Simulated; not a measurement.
# Bands of MoWS₄ along high-symmetry lines

Two layers of MoWS₄, a = 3.116 Å in the plane. These bands were calculated with the PBEsol functional (a plane-wave cutoff of 420 eV and 9 × 9 × 1 k-points). Dots are the computed points. Zero is the top of the valence band.

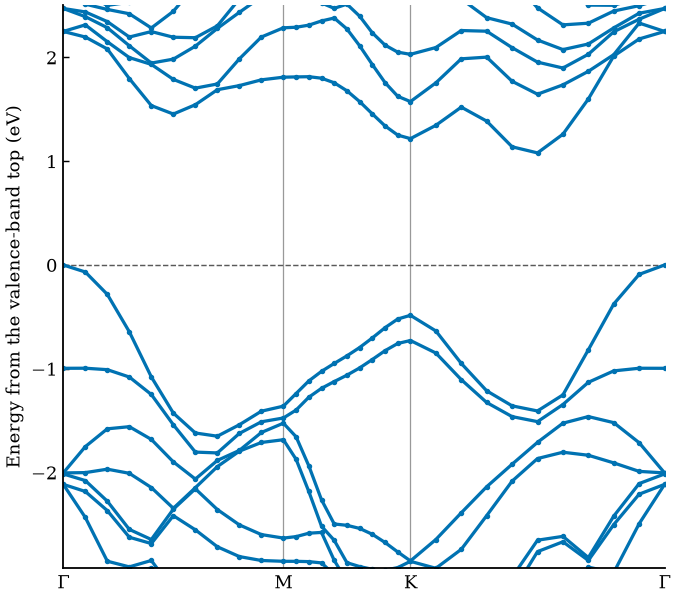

On the lines shown, the highest filled state is at Γ, the lowest empty one between Γ and K (about 50 % of the way from Γ). The gap between them is 1.08 eV and indirect; the smallest vertical gap is 1.70 eV, at K. PBEsol as a rule gives too small a gap, so the measured one is probably larger. Spin–orbit coupling is left out.

| point | highest filled (eV) | lowest empty (eV) | difference (eV) |
| --- | --- | --- | --- |
| Γ | 0.00 | 2.25 | 2.25 |
| M | −1.36 | 1.81 | 3.17 |
| K | −0.48 | 1.22 | 1.70 |

The run (SCF and bands, PBEsol, MoWS4, 6 atoms, k-mesh 9×9×1, cutoff 420 eV) took 11 s on 4 threads of Arm Neoverse V1, shared host.
